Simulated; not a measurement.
A series of calculations on BSiNH$_{6}$Cl$_{2}$

### Relaxation

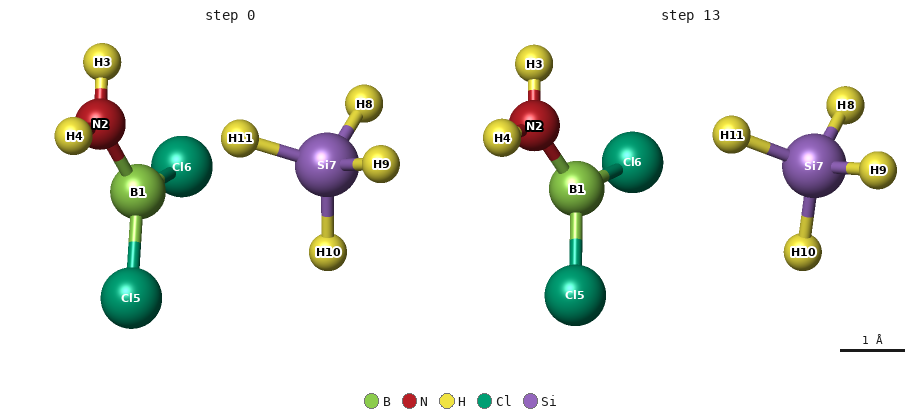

The structure of BSiNH₆Cl₂ before (left) and after (right) a relaxation, at one scale.

A ball-and-stick model, seen at a tilt.

The run was meant to prepare an end point of a later path (reaction) calculation, from a guessed geometry; whether the relaxed structure still is that end point isn't judged here.

These are results of RKS PBE-D4/6-31G*, not measurements. Settings: no spin polarisation; force threshold 0.03 eV/Å; at most 50 steps.

Describe what moved and what it gained.

Answer. The atom that moves furthest after the best rigid fit is H9 (0.59 Å). By element the largest moves are H 0.59 Å, Si 0.44 Å, N 0.43 Å, B 0.34 Å, Cl 0.26 Å. Among the contacts that change: B1–N2 1.470 → 1.397 Å, Si7–H11 1.475 → 1.499 Å, B1–Cl5 1.770 → 1.777 Å. Over 11 accepted moves (13 points after the start) the energy falls by 8.04 kcal/mol. The largest force component goes from 2.2 to 0.023 eV/Å. The line search rejected the trial steps at points 4, 7 of the run, counted from 0. The forces were under the threshold at step 8 (counted from 0), but the run went on from there. Cost: 17 s on 2 threads of Intel(R) Xeon(R) 6975P-C (Granite Rapids) (shared host), peak memory 0.16 GiB.

Limits of the set-up: the start holds two separate molecules, 2.2 Å apart at their closest, whose relative position is a soft coordinate.

### Relaxation

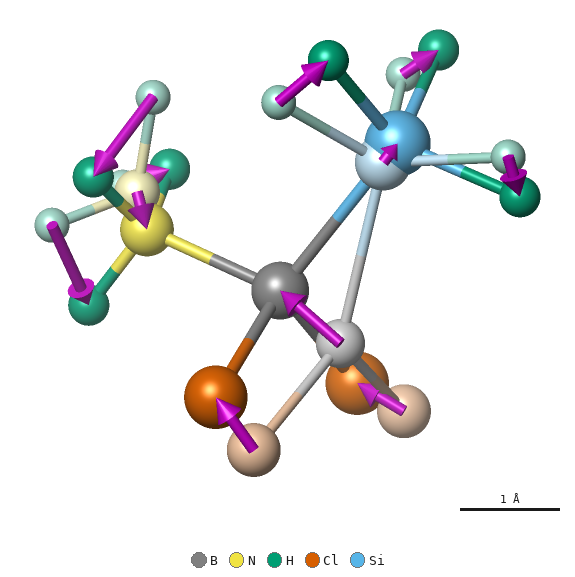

A relaxation of BSiNH$_{6}$Cl$_{2}$. The starting structure is drawn faded, the final one solid; purple arrows show the displacements, at their true length. The two geometries are superimposed by the best rigid fit.

The picture is a ball-and-stick view, seen at a tilt.

The run was meant to prepare an end point of a later path (reaction) calculation, from a guessed geometry; whether the relaxed structure still is that end point isn't judged here.

Computed with RKS PBE-D4/6-31G* in the program.

Input file:
```yaml
crystal:
  periodic: [false, false, false]
  atoms:
    - { symbol: B, position_ang: [0.004216, 0.565478, -0.443928] }
    - { symbol: "N", position_ang: [-0.325288, -0.01671, 2.20732] }
    - { symbol: H, position_ang: [-1.066237, -0.679334, 2.457795] }
    - { symbol: H, position_ang: [0.561461, -0.376173, 2.575518] }
    - { symbol: Cl, position_ang: [1.719519, 0.140064, -0.635553] }
    - { symbol: Cl, position_ang: [-1.198273, -0.482013, -1.221886] }
    - { symbol: Si, position_ang: [-0.529346, 2.258133, 0.413712] }
    - { symbol: H, position_ang: [-1.916297, 2.182685, 0.988638] }
    - { symbol: H, position_ang: [0.413061, 2.666982, 1.511671] }
    - { symbol: H, position_ang: [-0.532778, 3.39877, -0.57393] }
    - { symbol: H, position_ang: [-0.523838, 0.878618, 2.697543] }
basis:
  gaussian: { orbitals: "6-31G*" }
hamiltonian:
  xc: pbe
  dispersion: d4
relax:
  f_tol: 0.03
  max_steps: 50
```

Command:
```bash
dft run input.yaml --threads 2 --pin off --max-ram 3072MiB --backend cpu --events-out ev --progress --plain --runs-dir out
```

Atoms of which element are displaced furthest, and by how much?

Hydrogen: up to 1.15 Å, against 0.83 Å for boron.

What did the optimiser do to the structure, and how much energy did it gain?

Over 12 geometry steps the energy falls by 1.014 eV. Largest force component: 0.69 eV/Å at the start, 0.027 eV/Å at the end. The atom that moves furthest after the best rigid fit is H4 (1.15 Å). By element the largest moves are H 1.15 Å, B 0.83 Å, Cl 0.67 Å, N 0.40 Å, Si 0.24 Å. Among the contacts that change: B1–N2 2.734 → 1.639 Å, B1–Cl6 1.774 → 1.859 Å, B1–Cl5 1.778 → 1.860 Å, B1–Si7 1.971 → 2.043 Å. New bonds form, among them: B1–N2 (2.73 → 1.64 Å). Bond angles that change, for instance: Cl5–B1–Si7 120.9° → 112.5°, Cl5–B1–Cl6 117.7° → 113.7°, H8–Si7–H9 108.2° → 105.8°.

Limits of the set-up: the start holds two separate molecules, 2.3 Å apart at their closest, whose relative position is a soft coordinate.

### Path

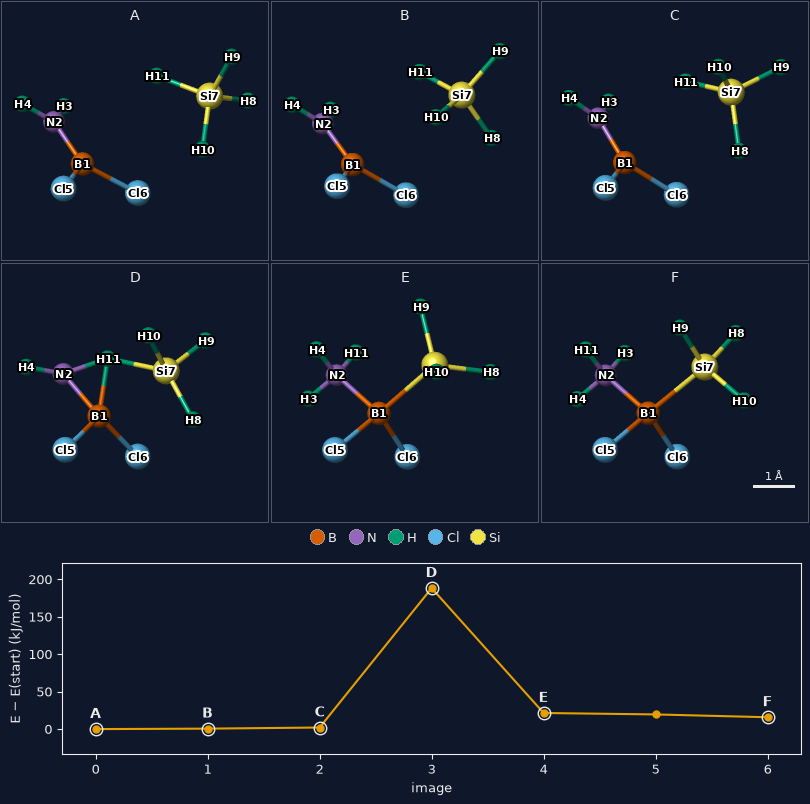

NEB run on BSiNH$_{6}$Cl$_{2}$, made up at the start of BNH2Cl2 and SiH4. Images are numbered from 0 (start) to 6 (end). Frames A to F are images 0, 1, 2, 3, 4, 6. Style: ball-and-stick. Shown at a tilt.

All numbers below come from RKS PBE-D4/6-31G* in the program. Run with 5 movable images; climbing image; force threshold 0.05 eV/Å; iteration limit 60; starting path through a guess of the saddle point.

**Read off the barrier and say what moves.**

Breaking: Si7–H11 (1.50 → 1.84 at the top → 3.20 Å). Forming: B1–Si7 (3.92 → 2.31 at the top → 2.04 Å), N2–H11 (3.25 → 1.39 at the top → 1.03 Å). The highest point, image 3, lies 188.3 kJ/mol above the start and 172.5 kJ/mol above the end; the end is at +15.8 kJ/mol relative to the start. The band is converged. At the top, the vibrational analysis gives one imaginary mode (1262i cm⁻¹), as a transition state must have.

Limits of the set-up: the start holds two separate molecules, 3.1 Å apart at their closest, whose relative position is a soft coordinate.
